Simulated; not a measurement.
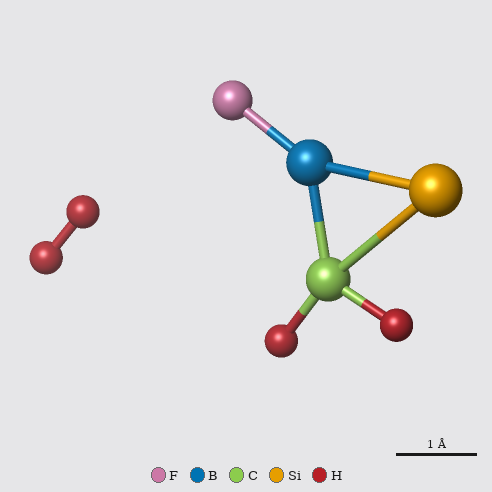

Simulated data, not a measurement (program: the program).

Ball-and-stick drawing of a structure. Every bond is drawn as one stick, whatever its order.

Question: Count the atoms of each element.

Answer: CH₄BFSi, 8 atoms: 1 carbon, 4 hydrogen, 1 boron, 1 fluorine and 1 silicon. Judged by distances it falls into 2 fragments: CH2BFSi, H2.

Question: What is the point group of this geometry?

Answer: C1.

Cost: the run behind this (8 atoms in its input) took 2.2 min on 2 threads of Arm Neoverse V1. The host was shared, so the time is rough. The program was a development build.
